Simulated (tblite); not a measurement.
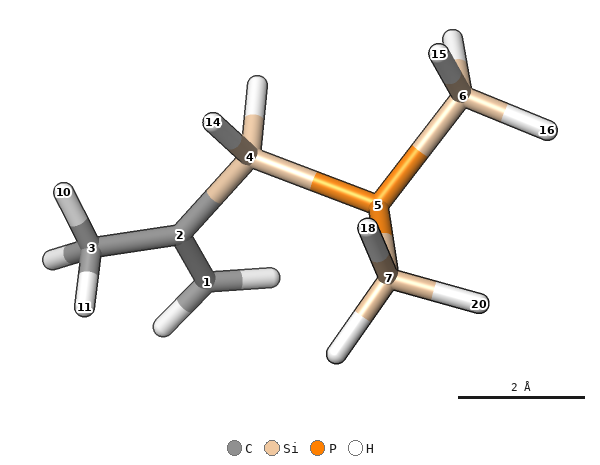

**Figure 1.** The starting structure (stick view, seen at a tilt; atoms are numbered from 1 in the order of the input). Bond lengths as drawn: C–C 1.32 to 1.49 Å, C–H 1.08 to 1.12 Å, C–Si 1.85 Å, H–Si 1.46 to 1.49 Å and P–Si 2.20 to 2.21 Å.

Geometry relaxation, with input and output: C3H13PSi3 (part 1 of 4)

C3H13PSi3, SMILES C=C(C)[SiH2]P([SiH3])[SiH3], computed with GFN2-xTB geometry optimisation, gas phase (tblite 0.8.0).

It belongs to a series of runs on one base structure; here: H on Si replaced by isopropenyl.

Log
```
step      E/eV     max force
  0    -563.97711    1.481
  1    -564.07430    0.650
  2    -564.11779    0.474
  3    -564.13476    0.386
  4    -564.15857    0.372
  5    -564.16897    0.306
  6    -564.17754    0.240
  7    -564.18549    0.243
  8    -564.19330    0.227
  9    -564.19952    0.158
 10    -564.20355    0.124
 11    -564.20642    0.118
 12    -564.20959    0.172
 13    -564.21333    0.218
 14    -564.21730    0.215
 15    -564.22054    0.155
 16    -564.22283    0.114
 17    -564.22474    0.109
 18    -564.22656    0.123
 19    -564.22836    0.119
 20    -564.23038    0.122
 21    -564.23292    0.138
 22    -564.23629    0.184
 23    -564.24029    0.203
 24    -564.24373    0.130
 25    -564.24577    0.094
 26    -564.24721    0.090
 27    -564.24892    0.128
 28    -564.25108    0.140
 29    -564.25361    0.130
 30    -564.25597    0.121
 31    -564.25777    0.110
 32    -564.25915    0.121
 33    -564.26042    0.096
 34    -564.26161    0.091
 35    -564.26263    0.068
 36    -564.26341    0.091
 37    -564.26405    0.081
 38    -564.26465    0.057
 39    -564.26524    0.064
 40    -564.26584    0.058
 41    -564.26652    0.077
 42    -564.26734    0.072
 43    -564.26828    0.078
 44    -564.26920    0.080
 45    -564.27003    0.069
 46    -564.27089    0.071
 47    -564.27180    0.062
 48    -564.27265    0.070
 49    -564.27339    0.085
 50    -564.27417    0.087
 51    -564.27528    0.090
 52    -564.27670    0.100
 53    -564.27794    0.085
 54    -564.27914    0.072
 55    -564.28011    0.065
 56    -564.28080    0.066
 57    -564.28209    0.083
 58    -564.28335    0.076
 59    -564.28461    0.080
 60    -564.28565    0.093
 61    -564.28682    0.134
 62    -564.28828    0.108
 63    -564.29002    0.060
 64    -564.29060    0.046
 65    -564.29128    0.058
 66    -564.29200    0.058
 67    -564.29262    0.050
 68    -564.29307    0.046
 69    -564.29351    0.061
 70    -564.29415    0.072
 71    -564.29496    0.088
 72    -564.29595    0.063
 73    -564.29690    0.061
 74    -564.29777    0.056
 75    -564.29841    0.073
 76    -564.29904    0.082
 77    -564.29959    0.070
 78    -564.30038    0.053
 79    -564.30072    0.050
 80    -564.30111    0.056
 81    -564.30160    0.055
 82    -564.30219    0.057
 83    -564.30272    0.048
 84    -564.30313    0.040
 85    -564.30350    0.036
 86    -564.30389    0.038
 87    -564.30426    0.054
 88    -564.30458    0.053
 89    -564.30484    0.034
 90    -564.30509    0.041
 91    -564.30535    0.040
 92    -564.30562    0.034
 93    -564.30584    0.029
 94    -564.30596    0.030
 95    -564.30625    0.048
 96    -564.30663    0.071
 97    -564.30718    0.068
 98    -564.30772    0.054
 99    -564.30817    0.043
100    -564.30853    0.043
101    -564.30882    0.071
102    -564.30920    0.074
103    -564.30970    0.060
104    -564.31074    0.063
105    -564.31138    0.079
106    -564.31232    0.074
107    -564.31300    0.081
108    -564.31356    0.079
109    -564.31429    0.063
110    -564.31544    0.077
111    -564.31634    0.091
112    -564.31766    0.075
113    -564.31873    0.093
114    -564.32007    0.104
115    -564.32116    0.168
116    -564.32204    0.142
117    -564.32353    0.134
118    -564.32463    0.068
119    -564.32546    0.086
120    -564.32603    0.058
121    -564.32663    0.046
122    -564.32698    0.045
123    -564.32738    0.066
124    -564.32789    0.070
125    -564.32874    0.076
126    -564.32969    0.078
127    -564.33031    0.051
128    -564.33070    0.037
129    -564.33101    0.040
130    -564.33133    0.044
131    -564.33166    0.057
132    -564.33191    0.027
133    -564.33209    0.040
134    -564.33225    0.027
135    -564.33249    0.034
136    -564.33277    0.050
137    -564.33310    0.058
138    -564.33348    0.048
139    -564.33386    0.043
140    -564.33421    0.049
141    -564.33451    0.050
142    -564.33478    0.050
143    -564.33511    0.052
144    -564.33551    0.049
145    -564.33585    0.040
146    -564.33605    0.036
147    -564.33618    0.026
148    -564.33630    0.027
149    -564.33642    0.028
150    -564.33651    0.024
151    -564.33655    0.017
152    -564.33658    0.013
153    -564.33661    0.012
154    -564.33665    0.015
155    -564.33668    0.010
156    -564.33670    0.009
```

Trajectory as extended XYZ (Å, eV, eV/Å), 40 of the 157 frames kept, from step=0 to step=156
```
20
Properties=species:S:1:pos:R:3:forces:R:3 step=0 energy=-563.97711
C    -1.8167   -0.2765   -2.0237   -0.1660  -0.0400  -0.5110
C    -1.8990   -0.2248   -0.7054   -0.0760  -0.6360  -0.1330
C    -3.0245   -0.9559   -0.0540   -1.3950  -0.3960  -0.3020
Si   -0.6334    0.6936    0.2776    0.0480   0.7420   1.2420
P     1.4152    0.3587   -0.4409    0.2220  -0.0390  -0.8210
Si    2.6549    2.0367    0.2924   -0.0760  -0.0910   0.5510
Si    2.3134   -1.4863    0.3815    0.3850  -0.0980   0.0830
H    -1.0398    0.2158   -2.5962   -0.1470  -0.1810   0.1280
H    -2.5863   -0.8287   -2.5574    0.2810   0.1900  -0.2580
H    -3.3053   -0.5613    0.9403    0.4390  -0.4250  -0.4810
H    -2.8672   -2.0665   -0.0432    0.1010   1.0110   0.3500
H    -3.9236   -0.8173   -0.7131    0.5310  -0.1300   0.6110
H    -0.9283    2.1344    0.0984    0.1570  -0.1220   0.0470
H    -0.7640    0.4057    1.7381    0.0070   0.0130  -0.3350
H     2.7256    1.8981    1.7687    0.0530   0.2170  -0.2630
H     3.9851    1.8237   -0.2724   -0.0170   0.0590  -0.0380
H     2.0465    3.3141   -0.1051    0.0740  -0.2140   0.0360
H     2.3824   -1.4665    1.8502   -0.0350  -0.0490  -0.0620
H     1.5633   -2.6531   -0.0927   -0.0360   0.1440   0.0360
H     3.6967   -1.5331   -0.1558   -0.3490   0.0440   0.1230
20
Properties=species:S:1:pos:R:3:forces:R:3 step=4 energy=-564.15857
C    -1.8272   -0.2792   -2.0312    0.0800  -0.0440  -0.1410
C    -1.8926   -0.2623   -0.7073    0.0170   0.1700  -0.0260
C    -3.0607   -0.9570   -0.0717    0.0430   0.0220  -0.0040
Si   -0.6367    0.7193    0.3230    0.0790  -0.2100  -0.2970
P     1.4208    0.3560   -0.5122   -0.1390  -0.0120  -0.0460
Si    2.6496    2.0173    0.3149   -0.0700  -0.1850  -0.1250
Si    2.3256   -1.4831    0.3846   -0.1880   0.2050  -0.0560
H    -1.0425    0.2022   -2.5896    0.0720  -0.0380   0.0430
H    -2.5716   -0.8174   -2.6029    0.0620   0.0960  -0.1230
H    -3.2739   -0.5914    0.9211    0.0020   0.1360   0.2180
H    -2.8574   -2.0189   -0.0053    0.0280  -0.2380   0.0780
H    -3.9413   -0.8241   -0.6950   -0.0960  -0.0350   0.0460
H    -0.9143    2.1419    0.1052    0.0500   0.0790   0.0710
H    -0.7654    0.4001    1.7434    0.0060  -0.0430   0.1380
H     2.7325    1.9214    1.7673    0.0270   0.0840   0.1450
H     3.9769    1.8333   -0.2711   -0.0060   0.0460   0.0220
H     2.0546    3.2893   -0.0989    0.0080  -0.0890   0.0330
H     2.3786   -1.4714    1.8487   -0.0320   0.0050   0.0170
H     1.5599   -2.6355   -0.0871   -0.0470   0.0500   0.0230
H     3.6801   -1.5299   -0.1487    0.1060   0.0010  -0.0160
20
Properties=species:S:1:pos:R:3:forces:R:3 step=8 energy=-564.19330
C    -1.8183   -0.2867   -2.0464    0.0150   0.0380  -0.0390
C    -1.9017   -0.2590   -0.7228   -0.0880  -0.0560   0.0580
C    -3.0625   -0.9583   -0.0641    0.0460  -0.0080   0.0720
Si   -0.6320    0.7033    0.3081   -0.1560   0.0490   0.0930
P     1.4010    0.3528   -0.5558    0.0290   0.0180  -0.0200
Si    2.6367    1.9801    0.3147    0.0390   0.0630   0.0860
Si    2.3086   -1.4519    0.3762    0.0830  -0.1010   0.0000
H    -1.0203    0.1930   -2.5844    0.1180   0.0040   0.0020
H    -2.5567   -0.7970   -2.6477    0.0110   0.0080  -0.0430
H    -3.2574   -0.5811    0.9379    0.0300   0.0630  -0.0720
H    -2.8512   -2.0270    0.0224   -0.0200   0.0810  -0.0140
H    -3.9608   -0.8356   -0.6738    0.0840  -0.0700   0.1370
H    -0.8955    2.1477    0.1241    0.0610  -0.1490   0.0690
H    -0.7621    0.3918    1.7523    0.0530  -0.0090  -0.2210
H     2.7388    1.9459    1.7820   -0.0290  -0.0290  -0.0970
H     3.9724    1.8440   -0.2666   -0.0200  -0.0380   0.0210
H     2.0578    3.2604   -0.0904   -0.0470  -0.0440   0.0000
H     2.3689   -1.4696    1.8460   -0.0560   0.0790  -0.0840
H     1.5485   -2.6162   -0.0801   -0.0400   0.0560   0.0080
H     3.6807   -1.5261   -0.1443   -0.1130   0.0450   0.0450
20
Properties=species:S:1:pos:R:3:forces:R:3 step=12 energy=-564.20959
C    -1.8113   -0.2838   -2.0561   -0.0070   0.0010   0.0060
C    -1.9122   -0.2618   -0.7318    0.0640  -0.0240  -0.0560
C    -3.0561   -0.9583   -0.0510   -0.0400   0.0160  -0.0390
Si   -0.6459    0.6939    0.2993    0.1470  -0.0380  -0.0810
P     1.3937    0.3547   -0.5727    0.0250   0.0060   0.0650
Si    2.6341    1.9694    0.3202   -0.0270   0.0200  -0.0520
Si    2.3033   -1.4464    0.3692   -0.0820   0.0340  -0.0210
H    -0.9910    0.1867   -2.5763   -0.0130  -0.0190   0.0590
H    -2.5432   -0.7831   -2.6766    0.0380   0.0080   0.0020
H    -3.2431   -0.5606    0.9419    0.0530   0.0230   0.0220
H    -2.8481   -2.0245    0.0373    0.0590   0.0110   0.0650
H    -3.9630   -0.8538   -0.6417   -0.0650  -0.0040  -0.0210
H    -0.8773    2.1326    0.1464   -0.0280   0.0820   0.0080
H    -0.7512    0.3809    1.7276    0.0110  -0.0940   0.0550
H     2.7364    1.9508    1.7798   -0.0250  -0.0630   0.0410
H     3.9680    1.8410   -0.2603    0.0240  -0.0500   0.0020
H     2.0479    3.2406   -0.0870   -0.0690   0.0500  -0.0250
H     2.3522   -1.4516    1.8333   -0.0460   0.0740   0.0320
H     1.5320   -2.5999   -0.0769   -0.0690  -0.0480  -0.0340
H     3.6696   -1.5161   -0.1373    0.0520   0.0160  -0.0290
20
Properties=species:S:1:pos:R:3:forces:R:3 step=16 energy=-564.22283
C    -1.8053   -0.2806   -2.0654    0.0620  -0.0730  -0.0030
C    -1.9080   -0.2734   -0.7430   -0.0450   0.0740   0.0300
C    -3.0533   -0.9522   -0.0460    0.0230  -0.0200   0.0390
Si   -0.6335    0.6823    0.2811   -0.0080   0.0350   0.0930
P     1.3993    0.3599   -0.5790    0.0300   0.0060  -0.1100
Si    2.6292    1.9727    0.3183   -0.0020   0.0250   0.0220
Si    2.2854   -1.4442    0.3594    0.0140  -0.0210   0.0150
H    -0.9622    0.1769   -2.5551    0.0170   0.0340  -0.0590
H    -2.5229   -0.7698   -2.7065   -0.0350  -0.0060   0.0000
H    -3.2139   -0.5349    0.9444   -0.0100   0.0260  -0.0090
H    -2.8298   -2.0128    0.0697    0.0190  -0.0140   0.0380
H    -3.9797   -0.8735   -0.6146    0.0780   0.0380  -0.0340
H    -0.8659    2.1306    0.1714   -0.0290  -0.0260  -0.0130
H    -0.7351    0.3428    1.7075    0.0180  -0.0770   0.0100
H     2.7248    1.9350    1.7813   -0.0300  -0.0310  -0.0170
H     3.9670    1.8225   -0.2523   -0.0130   0.0040   0.0040
H     2.0182    3.2339   -0.0909   -0.0010   0.0220  -0.0060
H     2.3206   -1.4104    1.8251   -0.0390   0.0220   0.0040
H     1.4978   -2.5933   -0.0824    0.0050   0.0100  -0.0060
H     3.6624   -1.5007   -0.1357   -0.0530  -0.0270   0.0030
20
Properties=species:S:1:pos:R:3:forces:R:3 step=20 energy=-564.23038
C    -1.7901   -0.2927   -2.0676   -0.0360   0.0760   0.0230
C    -1.9078   -0.2636   -0.7450    0.1070  -0.0580  -0.0050
C    -3.0448   -0.9497   -0.0383    0.0480   0.0590  -0.0210
Si   -0.6242    0.6804    0.2861    0.0130  -0.0470  -0.0540
P     1.4069    0.3647   -0.6018   -0.0690   0.0080   0.0180
Si    2.6243    1.9799    0.3171   -0.0350  -0.0490  -0.0410
Si    2.2742   -1.4442    0.3569   -0.0520   0.0730  -0.0180
H    -0.9496    0.1774   -2.5567   -0.0490  -0.0410  -0.0060
H    -2.5171   -0.7657   -2.7148    0.0550  -0.0230   0.0660
H    -3.2039   -0.5156    0.9451   -0.0360   0.0070  -0.0020
H    -2.8151   -2.0086    0.0947    0.0070   0.0620  -0.0020
H    -3.9683   -0.8747   -0.6113    0.0470  -0.0170  -0.0070
H    -0.8699    2.1261    0.1807   -0.0160  -0.0160   0.0290
H    -0.7215    0.3019    1.7037    0.0330  -0.0310  -0.0030
H     2.7098    1.9169    1.7794   -0.0310   0.0000  -0.0130
H     3.9637    1.8146   -0.2469   -0.0140   0.0490   0.0120
H     2.0034    3.2383   -0.0943    0.0440  -0.0110   0.0230
H     2.2938   -1.3832    1.8229   -0.0300  -0.0040  -0.0190
H     1.4817   -2.5896   -0.0872    0.0160   0.0160   0.0130
H     3.6492   -1.5019   -0.1355   -0.0010  -0.0520   0.0080
20
Properties=species:S:1:pos:R:3:forces:R:3 step=24 energy=-564.24373
C    -1.7691   -0.2923   -2.0676   -0.0140   0.0160  -0.0340
C    -1.8761   -0.2643   -0.7465   -0.0400  -0.0560   0.0080
C    -3.0107   -0.9270   -0.0246   -0.1080  -0.0660   0.0140
Si   -0.6047    0.6635    0.2868    0.1030   0.0310   0.0730
P     1.3984    0.3779   -0.6526   -0.0050  -0.0060   0.0060
Si    2.6025    1.9755    0.3051   -0.0110  -0.0330   0.0180
Si    2.2368   -1.4205    0.3445    0.0140   0.0170  -0.0360
H    -0.9315    0.1661   -2.5653    0.0700   0.0300  -0.0160
H    -2.4896   -0.7668   -2.7148   -0.0810  -0.0720   0.0300
H    -3.1933   -0.4686    0.9441    0.0300   0.0570  -0.0270
H    -2.7803   -1.9781    0.1484    0.0530  -0.0120   0.0070
H    -3.9282   -0.8844   -0.6056   -0.0410   0.0020  -0.0760
H    -0.8806    2.1049    0.2158   -0.0040  -0.0060   0.0850
H    -0.6786    0.2072    1.6868    0.0460   0.0580  -0.0510
H     2.6662    1.8815    1.7676   -0.0390   0.0130  -0.0180
H     3.9509    1.8178   -0.2313    0.0350   0.0490  -0.0200
H     1.9897    3.2401   -0.0918    0.0320   0.0240   0.0160
H     2.2248   -1.3273    1.8083   -0.0130  -0.0090  -0.0120
H     1.4525   -2.5720   -0.0908   -0.0360  -0.0160   0.0060
H     3.6158   -1.5225   -0.1290    0.0110  -0.0200   0.0260
20
Properties=species:S:1:pos:R:3:forces:R:3 step=28 energy=-564.25108
C    -1.7631   -0.2909   -2.0690    0.0070  -0.0630   0.0290
C    -1.8642   -0.2703   -0.7454   -0.0050   0.0630  -0.0290
C    -3.0078   -0.9244   -0.0223    0.0760   0.0410  -0.0580
Si   -0.5874    0.6587    0.2924   -0.0860  -0.0400  -0.1030
P     1.3969    0.3831   -0.6763    0.0460   0.0000  -0.0320
Si    2.5947    1.9717    0.2995    0.0410   0.0430  -0.0190
Si    2.2226   -1.4123    0.3338   -0.0090  -0.0470   0.0080
H    -0.9200    0.1637   -2.5711   -0.0900  -0.0520   0.0360
H    -2.4920   -0.7815   -2.7006    0.0340   0.0420   0.0240
H    -3.1880   -0.4380    0.9344   -0.0360  -0.0150  -0.0700
H    -2.7575   -1.9678    0.1727   -0.0560   0.0150   0.0150
H    -3.9166   -0.8895   -0.6212    0.0200  -0.0570   0.0340
H    -0.8877    2.0947    0.2511    0.0120   0.0220   0.0770
H    -0.6477    0.1780    1.6771    0.0470   0.0230   0.0730
H     2.6368    1.8677    1.7598   -0.0210   0.0020   0.0210
H     3.9504    1.8326   -0.2282    0.0060   0.0290   0.0000
H     1.9943    3.2466   -0.0862    0.0170   0.0060   0.0090
H     2.1923   -1.3067    1.7976   -0.0020  -0.0070  -0.0240
H     1.4345   -2.5665   -0.0905   -0.0320   0.0020  -0.0020
H     3.6045   -1.5383   -0.1204    0.0330  -0.0040   0.0110
20
Properties=species:S:1:pos:R:3:forces:R:3 step=32 energy=-564.25915
C    -1.7544   -0.3028   -2.0693   -0.0120  -0.0140  -0.0180
C    -1.8552   -0.2678   -0.7491    0.0110  -0.0070   0.0180
C    -2.9949   -0.9168   -0.0271   -0.0360   0.0010   0.0380
Si   -0.5768    0.6481    0.2853    0.0930   0.0380   0.0680
P     1.4047    0.3901   -0.7110   -0.0030   0.0150   0.0410
Si    2.5928    1.9743    0.2918   -0.0100   0.0060   0.0100
Si    2.2048   -1.4115    0.3188    0.0000   0.0150  -0.0170
H    -0.9165    0.1505   -2.5725    0.0070  -0.0160  -0.0650
H    -2.4915   -0.7927   -2.6855   -0.0130  -0.0110  -0.0900
H    -3.1882   -0.3990    0.9076   -0.0800  -0.0070   0.0370
H    -2.7402   -1.9508    0.2074   -0.0240   0.0190   0.0100
H    -3.9000   -0.9123   -0.6313    0.0080  -0.0470  -0.0070
H    -0.8906    2.0833    0.3180    0.0210  -0.0060   0.0170
H    -0.5954    0.1498    1.6715    0.0250   0.0130  -0.0260
H     2.5949    1.8516    1.7526    0.0160  -0.0010  -0.0070
H     3.9538    1.8574   -0.2242    0.0240   0.0040   0.0140
H     2.0018    3.2565   -0.0777   -0.0130   0.0280  -0.0160
H     2.1496   -1.2808    1.7783    0.0090  -0.0140   0.0130
H     1.4001   -2.5592   -0.0911   -0.0170  -0.0050  -0.0240
H     3.5958   -1.5575   -0.1052   -0.0060  -0.0100   0.0040
```

Time and hardware: the GFN2-xTB geometry optimisation behind this (20 atoms in its input) took 1.7 s on one thread of Arm Neoverse V1, with a peak memory of 0.18 GiB. The host was shared with other jobs.
